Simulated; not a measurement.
# Ionisation potential and electron affinity of P (honeycomb bilayer)

Aim: where the band edges of P (honeycomb bilayer) lie below the vacuum, level by level.

Main program and level: unnamed code; density functionals and G0W0, plane waves, PAW, Coulomb interaction cut off across the vacuum.

## Step 1: The structure

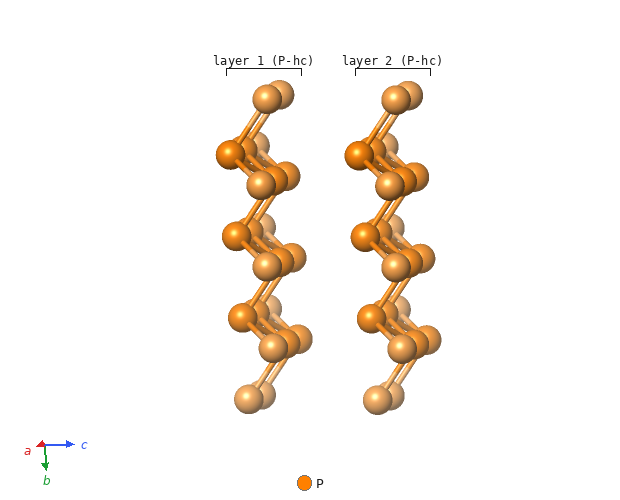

Start, viewed from the side, with the c axis across the page; phosphorus orange. 2×3×1 cells are drawn. Some periodic images of atoms are drawn too.

The cell holds 4 atoms: 4 P. Cell: a = 3.255 Å, b = 3.255 Å, c = 34.400 Å, α = 90.0°, β = 90.0°, γ = 120.0°. Regions: layer 1 (P-hc), 2 atoms (2 P); layer 2 (P-hc), 2 atoms (2 P). Vacuum lies along c.

The structure was relaxed with PBE-D3(BJ). In the band run's own cell and settings the largest force is 0.11 eV/Å. The runs that relaxed it are not among those shown. The Coulomb interaction is cut off across the vacuum.

## Step 2: PBE, 6×6×1 mesh

Levels along a band path, at the cheap level, show where the edges lie and whether the meshes to come will hold them.

This step: DFT, PBE, plane waves, PAW; PAW set soft_1.

File input.yaml:

```yaml
crystal:
  lattice:
    - [3.2551426215, 0.0, 0.0]
    - [-1.6275713108, 2.8190362032, 0.0]
    - [0.0, 0.0, 34.4]
  atoms:
    - { symbol: P, position: [0.3333333333, 0.6666666667, 0.4546438761] }
    - { symbol: P, position: [0.6666666667, 0.3333333333, 0.4184564772] }
    - { symbol: P, position: [0.3333333333, 0.6666666667, 0.5815435228] }
    - { symbol: P, position: [0.6666666667, 0.3333333333, 0.5453561239] }
  periodic: [true, true, false]
kpoints:
  mp_grid: { grid: [6, 6, 1] }
  band_path:
    path:
      - [0, 0, 0]
      - [0.5, 0, 0]
      - [0.3333333333333, 0.3333333333333, 0]
      - [0, 0, 0]
    npoints: 10
hamiltonian:
  xc: pbe
  pseudopotentials: { kind: paw, paw: { folder: soft_1 } }
scf:
  occupations: { method: fermi_dirac, width: 0.02 }
  n_extra_bands: 5
output:
  eigenvalues: true
  forces: true
  stress: true
  write_density: true
  write_potential: true
  elf: true
  volumetric_format: npy
```

Command:

```
$ dft run input.yaml --threads 3 --pin off --max-ram 92160MiB --backend cuda --events-out ev --progress --plain --runs-dir out --devices 1 --max-vram 13GiB
```

Numbers of over 12 decimals in the logs are rounded to 6 here.

What it wrote:

```text
scf.n_extra_bands = 5 over 10 filled bands (N_el = 20.0): the run solves 15 bands
GPUs: using 1 of 1 available (devices: 1).
Engine: dft, x86_64-unknown-linux-gnu
Pseudopotentials: kind: paw
Pseudopotential: P, paw, valence charge 5, recommended cutoff 420 eV (normal), soft_1/P.paw
Functional definition: PBE
  parameter kappa = 0.804
  parameter beta = 0.066725
  exchange = pbe_x(kappa = kappa, mu = beta*pi^2/3)
  correlation = pbe_c(beta = beta)
device memory: the entry about to start is reckoned to put 2.9 GiB on a device that reports 62.8 GiB free (of which the cap on the GPU budget leaves the run 13.0 GiB)
GPU FFT provider: cuFFT
GPU libraries: cuBLAS 13.8.2, cuFFT 12.4.0, cuSOLVER 12.3.4
Crystal: 4 atoms, lattice volume = 315.667 Å³
Basis set: ecut = 420 eV, 6283 PW (Γ), exchange–correlation on 48×48×480 points (8 copies of the dense FFT grid, shifted against one another)
Bands: 15, of which v1, the nominal top of the filled ones, is band 10 counted from 1 (9 counted from 0)
Symmetry: 12 space group operations
Space group: P-3m1 (ITA 164), of the structure as read, at distance tolerance 6.8e-5 Å
k-points: 7 of 36
Non-local potential: P, projectors of the file, l = 0: 2, l = 1: 2, l = 2: 1
PAW form: soft (Blöchl's): semilocal exchange-correlation on the pseudo side does not see the compensation charge
PAW one-centre angular grid: P, 110 points (default); XC on 64 Gauss nodes
Initial density: superposition of atomic densities (neutral atoms: chi_scale 0, normalization atom)
Initial wavefunctions: pseudopotential atomic-orbital guess
GPU buffer pool allocated for 138240 grid points (all kernels)
GPU transforms: local potential and band sums: pruned to the plane-wave sphere, on 24×24×240
Functional: x = pbe(κ = 0.804, μ = 0.219515), c = pbe(β = 0.066725)
SCF iter   1: F=—  HF=-3022.733799 eV  |F-HF|=—  |Δ(HF+E_count)|=         —  Δρ=1.92e-2  dr2=8.74e-1  ethr=3.10e-3  ⟨swp⟩=16.6  Hψ=1358  notcnv=0
preconditioner: auto → Resta (q_TF=auto, 1.723 Å⁻¹)  ε∞=2.0  [insulator: Δε(μ)=1.063 eV  Ē_g=9.258 eV  σ=0.020 eV  W_gap=1.00  n_scr=18 (ndim 8)  ℏωp=9.3 eV  f_vac=0.701  D(μ)=0.00/eV (n_scr^D=0)  ε∞_Penn≈2.0  vacuum switching on, ρ_ref=6.2e-3 e/Å³]
SCF iter   2: F=—  HF=-3022.563378 eV  |F-HF|=—  |Δ(HF+E_count)|=   1.70e-1  Δρ=9.90e-3  dr2=2.26e-1  ethr=3.10e-3  ⟨swp⟩=1.3  Hψ=164  notcnv=0
SCF iter   3: F=—  HF=-3022.537802 eV  |F-HF|=—  |Δ(HF+E_count)|=   2.56e-2  Δρ=2.05e-3  dr2=8.18e-2  ethr=1.13e-3  ⟨swp⟩=4.0  Hψ=248  notcnv=0  defer=4
SCF iter   4: F=—  HF=-3022.526598 eV  |F-HF|=—  |Δ(HF+E_count)|=   1.12e-2  Δρ=9.64e-4  dr2=3.79e-3  ethr=4.09e-4  ⟨swp⟩=3.3  Hψ=211  notcnv=0  defer=4
SCF iter   5: F=—  HF=-3022.528566 eV  |F-HF|=—  |Δ(HF+E_count)|=   1.97e-3  Δρ=1.14e-3  dr2=6.74e-3  ethr=1.90e-5  ⟨swp⟩=4.3  Hψ=335  notcnv=0  defer=4
SCF iter   6: F=—  HF=-3022.525937 eV  |F-HF|=—  |Δ(HF+E_count)|=   2.63e-3  Δρ=9.96e-5  dr2=5.92e-5  ethr=1.90e-5  ⟨swp⟩=2.7  Hψ=203  notcnv=0  defer=4
SCF iter   7: F=—  HF=-3022.525950 eV  |F-HF|=—  |Δ(HF+E_count)|=   1.22e-5  Δρ=1.87e-5  dr2=1.59e-6  ethr=2.96e-7  ⟨swp⟩=4.0  Hψ=286  notcnv=0  defer=4
SCF iter   8: F=-3022.525950 eV  HF=-3022.525950 eV  |F-HF|=3.88e-9  |Δ(HF+E_count)|=   1.01e-7  Δρ=3.41e-6  dr2=4.78e-8  ethr=5.00e-10  ⟨swp⟩=21.7  Hψ=1438  notcnv=0
SCF 1 converged in 8 iterations: F = -3022.525950 eV  dr2 = 4.78e-8
[...]
device memory: the entry about to start is reckoned to put 1.6 GiB on a device that reports 58.4 GiB free (of which the cap on the GPU budget leaves the run 13.0 GiB)
NSCF: frozen V_eff on 31 k-points, pencils in batches of 32, up to order 68
SCF converged after 8 iterations
Free energy (F): -3022.525950 eV
Harris-Foulkes:  -3022.525950 eV  (|F-HF|=3.88e-9)
Internal energy: -3022.525950 eV  (E = F + TS)
E sigma→0 (E₀):  -3022.525950 eV
Fermi energy:    -5.012939 eV
--- Per-component energies (eV) ---
  E_band       = -228.515075
  E_kinetic    = 272.279881
  E_local      = -23591.129446  (includes V_loc(G=0)·N_el)
  E_nonlocal   = 130.804848
  E_hartree    = 11616.077674
  E_xc         = -289.886198
  E_vxc        = -241.750547  (∫ρ·V_xc dr)
  E_paw        = -2232.692394  (= ΣΔE_a)
  E_vpaw       = -30.873344  (= ΣTr[D̂ρ^β])
  E_aug_tail   = -0.000001  (compensation charges beyond the density's cutoff)
  E_ewald      = 11072.019687
  E_smearing   = -0.000000  (= −TS)
  E_closure    = 0.000000  (closes the sum)
  Σ components = -3022.525950   (vs F -3022.525950, Δ=0.00e0)
--- Forces (eV/Å), atoms counted from 1 ---
  atom   1  P      0.00000000     0.00000000    -0.10923139
  atom   2  P     -0.00000000     0.00000000    -0.04941221
  atom   3  P      0.00000000    -0.00000000     0.04941221
  atom   4  P     -0.00000000    -0.00000000     0.10923139
  max |Σ_I F_I| component: 5.55e-17 eV/Å
--- 2D stress c σ (N/m, compression-positive) ---
        2.223968       0.000000       0.000000
        0.000000       2.223968       0.000000
        0.000000       0.000000       0.000000
  P = ½ c Tr σ = 2.2240 N/m
--- Band table (eV; the first three rows and the last of 7) ---
  k-point 0: bands = [... 6 lower, -6.2621, -6.2073, -6.2073, -5.5836, -2.2235, -2.2235, -2.2071, -2.1993, ... 1 higher]
  k-point 1: bands = [... 6 lower, -7.0752, -7.0625, -7.0102, -5.4874, -3.2511, -3.1276, -1.3066 (-1.3066°), -1.1805, ... 1 higher]
  k-point 2: bands = [... 6 lower, -8.0960, -8.0240, -6.6446, -6.4064, -4.4635, -3.8930, -2.2334, -1.7274, ... 1 higher]
  k-point 6: bands = [... 6 lower, -8.3187, -8.3187, -7.6417, -7.6417, -4.5600, -3.6563, -1.2952, -1.2952, ... 1 higher]
  ° read free of the cell's end (the report's vacuum.weakly_bound_levels)
```

It took 9.9 s on 1 × NVIDIA H100 80GB HBM3 (shared by 6 runs) with 3 threads of AMD EPYC 7R13 (Zen 3), shared host; peak memory 0.97 GiB; 5.7 s of CPU time.

Numbers from this step:

| Item | Value |
| --- | --- |
| filled bands | 10 |
| gap | 0.9186 eV |
| valence top at | k = (0.100, 0.100, 0.000) |
| conduction bottom at | K |
| least direct gap | 1.701 eV |
| cell height | 34.4 Å |
| thickness between outer atoms | 5.610 Å |
| ionisation potential (top face) | 5.479 eV |
| electron affinity (top face) | 4.560 eV |

The gap is indirect, with the least direct gap 0.78 eV higher.

The planar mean of the electrostatic potential energy oscillates, so the rows of the table below give means over windows of 2 Å about each position, cut where the curve ends. Its maxima inside the range that stand out by 2 % of the span (Å: eV): -2.1: -15.2, 0.0: -1.11, 2.1: -15.2. Its minima: -2.7: -16.3, -1.7: -16.3, 1.7: -16.3, 2.7: -16.3.

The planar mean of the electrostatic potential energy by height above the sheet's middle; means over each step:

```tsv
height above the sheet's middle (Å)	planar mean of the electrostatic potential energy (eV)
-8	-8.7e-5
-6	-0.0186
-4	-4.01
-2	-15.2
0	-3.45
2	-15.2
4	-4.01
6	-0.0186
8	-8.7e-5
```

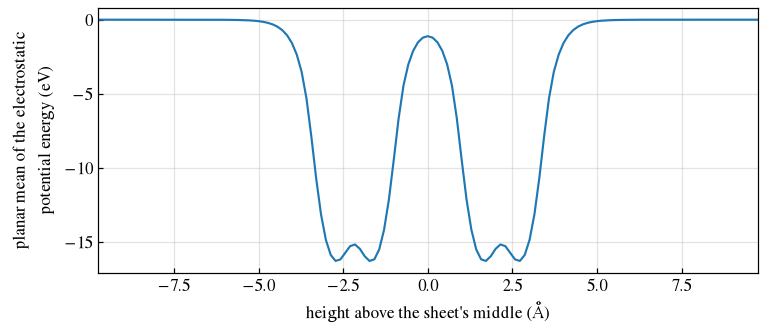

Planar mean of the electrostatic potential energy, plotted against height above the sheet's middle.

## Step 3: HSE06, 6×6×1 mesh

HSE06 mixes in a quarter of exact exchange at short range. Exchange couples all pairs of k points, which makes a full band path dear, so levels are read on the mesh and at chosen points.

This step: DFT, HSE06, plane waves, PAW; PAW set soft_1.

Edit input.yaml of step 2 so:

```diff
@@ -15,12 +15,13 @@
     path:
-      - [0, 0, 0]
-      - [0.5, 0, 0]
-      - [0.3333333333333, 0.3333333333333, 0]
-      - [0, 0, 0]
-    npoints: 10
+      - [0.0, 0.0, 0.0]
+      - [0.5, 0.0, 0.0]
+      - [0.3333333333, 0.3333333333, 0.0]
+      - [0.1, 0.1, 0.0]
+      - [0.25, 0.0, 0.0]
+    npoints: 1
 hamiltonian:
-  xc: pbe
+  xc: hse06
   pseudopotentials: { kind: paw, paw: { folder: soft_1 } }
 scf:
-  occupations: { method: fermi_dirac, width: 0.02 }
+  occupations: { method: fixed }
   n_extra_bands: 5
@@ -28,4 +29,2 @@
   eigenvalues: true
-  forces: true
-  stress: true
   write_density: true
```

What it wrote:

```text
[...]
GPUs: using 1 of 1 available (devices: 1).
[...]
davidson cushion auto → on  (no smearing: the cushion is to keep the highest requested band from converging to the state above it; pin scf.eigensolver.cushion to override)
[...]
GPU FFT provider: cuFFT
GPU libraries: cuBLAS 13.8.2, cuFFT 12.4.0, cuSOLVER 12.3.4
Crystal: 4 atoms, lattice volume = 315.667 Å³
Basis set: ecut = 420 eV, 6283 PW (Γ)
Bands: 15, of which v1, the nominal top of the filled ones, is band 10 counted from 1 (9 counted from 0)
[... 1 set-up line left out ...]
[...]
k-points: 7 of 36
[...]
GPU buffer pool allocated for 138240 grid points (all kernels)
[...]
iter 1 solved again at ethr=4.45e-3 eV; its pass at ethr=1.00e-1 eV (dr2=8.90e-1 eV) is discarded
[...]
hybrid SCF converged: 2 outer / 8 inner (+6 warm-up), last move |dexx| = 1.62e-7 eV, tail = 8.21e-8 eV
Stability not checked: this state was not tested for a lower state beside it, because the functional holds exact exchange (a hybrid, or Hartree-Fock), whose exchange loop this test does not read (fock_operator; see scf.lower_state_search)
Free energy (F): -3024.307117 eV
Frozen-core exchange: fock
[...]
Internal energy: -3024.307117 eV  (E = F + TS)
E sigma→0 (E₀):  -3024.307117 eV
Fermi energy:    -5.966963 eV
[...]
--- Band table (eV; the first three rows and the last of 7) ---
  k-point 0: bands = [... 6 lower, -6.7665, -6.7065, -6.7065, -6.0636, -1.7600, -1.7600, -1.7342, -1.7342, ... 1 higher]
  k-point 1: bands = [... 6 lower, -7.7045, -7.6433, -7.5730, -5.9670, -2.8945, -2.7599, -0.7549, -0.6117, ... 1 higher]
  k-point 2: bands = [... 6 lower, -8.7751, -8.6971, -7.2547, -6.9300, -4.2191, -3.6226, -1.8650, -1.3566, ... 1 higher]
  k-point 6: bands = [... 6 lower, -9.0786, -9.0786, -8.3374, -8.3374, -4.3739, -3.3690, -0.8554, -0.8554, ... 1 higher]
  the weakly bound empty levels are not read free of the cell's end (exact_exchange)
```

It took 15 s on 1 × NVIDIA H100 80GB HBM3 (shared by 6 runs) with 3 threads; peak memory 1.3 GiB; 16 s of CPU time.

This step gave:

* gap: 1.584 eV
* valence top at: k = (0.100, 0.100, 0.000)
* conduction bottom at: K
* least direct gap: 2.481 eV
* cell height: 34.4 Å
* thickness between outer atoms: 5.610 Å
* ionisation potential (top face): 5.958 eV
* electron affinity (top face): 4.374 eV
* exact-exchange fraction: 0.25

The gap stands +0.67 eV against PBE.

## Step 4: G0W0@PBE, 219 bands, 6×6×1 mesh

G0W0 replaces the xc potential by the self-energy, built once from these orbitals. Only a window of levels is corrected, while the sums run over the empty bands that the input names. This step takes PAW set soft_1 files.

This step: G0W0 on PBE, plane waves, PAW; PAW set soft_1.

File input.yaml:

```yaml
crystal:
  lattice:
    - [3.2551426215, 0.0, 0.0]
    - [-1.6275713108, 2.8190362032, 0.0]
    - [0.0, 0.0, 34.4]
  atoms:
    - { symbol: P, position: [0.3333333333, 0.6666666667, 0.4546438761] }
    - { symbol: P, position: [0.6666666667, 0.3333333333, 0.4184564772] }
    - { symbol: P, position: [0.3333333333, 0.6666666667, 0.5815435228] }
    - { symbol: P, position: [0.6666666667, 0.3333333333, 0.5453561239] }
  periodic: [true, true, false]
kpoints:
  mp_grid: { grid: [6, 6, 1] }
hamiltonian:
  xc: pbe
  pseudopotentials: { kind: paw, paw: { folder: soft_1 } }
scf:
  occupations: { method: fixed }
gw:
  n_empty_bands: 209
  ecut_chi: 44
  qp_bands: [v2, c2]
  qp_kpoints: band_edges
  screening: { model: contour_deformation }
```

What it wrote:

```text
GPUs: using 1 of 1 available (devices: 1).
[...]
GPU FFT provider: cuFFT
GPU libraries: cuBLAS 13.8.2, cuFFT 12.4.0, cuSOLVER 12.3.4
Crystal: 4 atoms, lattice volume = 315.667 Å³
Basis set: ecut = 420 eV, 6283 PW (Γ)
Bands: 14, of which v1, the nominal top of the filled ones, is band 10 counted from 1 (9 counted from 0)
[... 1 set-up line left out ...]
[...]
k-points: 7 of 36
[...]
1    12     -3.1274    -8.6038    -3.8438   -13.2610  0.7447    -2.2996    -2.3140  root
[...]
6     9     -7.6415   -16.3251     2.3899   -13.7161  0.7071    -7.8613    -7.8605  root
     6    10     -7.6415   -16.3251     2.3899   -13.7161  0.7071    -7.8613    -7.8605  root
     6    11     -4.5597    -7.1139    -3.2303   -10.8660  0.7585    -4.0332    -4.0379  root
     6    12     -3.6560    -7.3741    -3.5937   -11.6026  0.7459    -3.0108    -3.0212  root
[key lines of the parts left out:]
SCF converged after 9 iterations
Free energy (F): -3022.526037 eV
Fermi energy:    -5.487250 eV
```

The job ended after 15 s (1 × NVIDIA H100 80GB HBM3 (shared by 6 runs) with 3 threads; peak memory 1.2 GiB).

Numbers from this step:

```
bands summed                                 : 219
plane waves in the screening matrix          : 211
G0W0 gap on the mesh                         : 1.683 eV
k of the valence top                         : 0, 0.1667, 0
k of the conduction bottom                   : 0.3333, 0.3333, 0
starting gap on the mesh                     : 0.9275 eV
least direct G0W0 gap on the computed points : 2.789 eV
```

The gap on the mesh goes from 0.93 eV to 1.68 eV, a correction of +0.76 eV. Between the two edge states, bare exchange in place of the xc potential would open the gap by 5.54 eV, and correlation takes back 4.78 eV.

## Step 5: G0W0@PBE, 522 bands, 6×6×1 mesh

Another rung: the empty bands reach about as high as the screening cutoff, so the two stay in balance.

Edit input.yaml of step 4 so:

```diff
@@ -18,5 +18,6 @@
   occupations: { method: fixed }
+  convergence: { dr2_threshold: 1.0e-10 }
 gw:
-  n_empty_bands: 209
-  ecut_chi: 44
+  n_empty_bands: 512
+  ecut_chi: 80.0
   qp_bands: [v2, c2]
```

What it wrote:

```text
GPUs: using 1 of 1 available (devices: 1).
[...]
GPU FFT provider: cuFFT
GPU libraries: cuBLAS 13.8.2, cuFFT 12.4.0, cuSOLVER 12.3.4
Crystal: 4 atoms, lattice volume = 315.667 Å³
Basis set: ecut = 420 eV, 6283 PW (Γ)
Bands: 14, of which v1, the nominal top of the filled ones, is band 10 counted from 1 (9 counted from 0)
[... 1 set-up line left out ...]
[...]
k-points: 7 of 36
[...]
1    12     -3.1274    -8.6038    -4.0968   -13.2610  0.7399    -2.5610    -2.5669  root
[...]
6     9     -7.6415   -16.3251     2.1027   -13.7161  0.7006    -8.1507    -8.1477  root
     6    10     -7.6415   -16.3251     2.1027   -13.7161  0.7006    -8.1507    -8.1477  root
     6    11     -4.5597    -7.1139    -3.3942   -10.8660  0.7552    -4.1997    -4.2018  root
     6    12     -3.6560    -7.3741    -3.7838   -11.6026  0.7422    -3.2063    -3.2113  root
[key lines of the parts left out:]
SCF converged after 10 iterations
Free energy (F): -3022.526037 eV
Fermi energy:    -5.487241 eV
```

It took 20 s on 1 × NVIDIA H100 80GB HBM3 (shared by 6 runs) with 3 threads; peak memory 1.8 GiB; 28 s of CPU time.

This step gave:

```
bands summed                                 : 522
plane waves in the screening matrix          : 537
G0W0 gap on the mesh                         : 1.814 eV
k of the valence top                         : 0, 0.1667, 0
k of the conduction bottom                   : 0.3333, 0.3333, 0
starting gap on the mesh                     : 0.9275 eV
least direct G0W0 gap on the computed points : 2.868 eV
```

Against the run with 6×6×1 mesh, 209 empty bands, screening to 44 eV, PAW set soft_1 files, the gap moves by +0.13 eV.

## Step 6: Edges on one scale

Energies in eV below the vacuum level of the top face. Times are wall times on 1 × NVIDIA H100 80GB HBM3 (shared by 6 runs) with 3 threads of AMD EPYC 7R13 (Zen 3), shared host, good to a factor of about two.

```tsv
level	mesh	ionisation potential	electron affinity	difference	time
PBE	6×6×1	5.48	4.56	0.92	9.9 s
HSE06	6×6×1	5.96	4.37	1.58	15 s
G0W0@PBE, 219 bands	6×6×1	5.72	4.04	1.68	15 s
G0W0@PBE, 522 bands	6×6×1	6.02	4.20	1.81	20 s
```

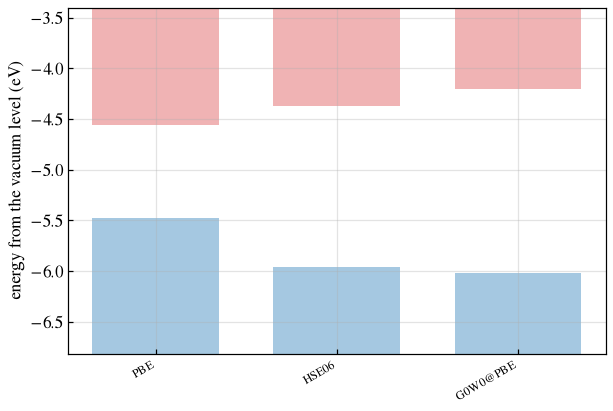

Valence (lower) and conduction (upper) bands against the vacuum level.

## Step 7: Summary of results

```json
{"PBE": "IP 5.48 eV, EA 4.56 eV", "HSE06": "IP 5.96 eV, EA 4.37 eV", "G0W0@PBE, 522 bands (short of the band limit)": "IP 6.02 eV, EA 4.20 eV", "estimated G0W0 limit": "IP 6.23 eV, EA 4.32 eV", "known limits": "not at the basis limit; coarse mesh for a sheet"}
```

From 219 to 522 bands the ionisation potential grows by +0.29 eV while the gap changes by +0.13 eV. A line in one over the bands estimates limits of 6.23 eV and 4.32 eV. Against PBE, G0W0 at that limit moves the valence edge by −0.75 eV and the conduction edge by +0.24 eV. Absolute G0W0 levels, the valence edge above all, usually converge more slowly with bands than the gap, and all values hold for this one mesh. The mesh in the plane is coarse for a sheet; gap and any exciton binding can still move on denser ones.

[Paths, hosts, dates, memory and timing lines, banners, echoed tables and standing remarks are left out of the program output.]

[Logs are printed without paths, hosts, clocks, repeated set-up lines and the standing remarks that a program may print on its own settings, such as how far it seeks lower states.]

[Runs of the session that timed out or met a known fault of the program may be left out.]

[Cells called generated may have been cut or substituted from an entry of the Crystallography Open Database or the Materials Project.]

[Hosts, paths, dates, database ids (printed as entryN), source tags and the programs' standing remarks are cut or masked in the printed files.]
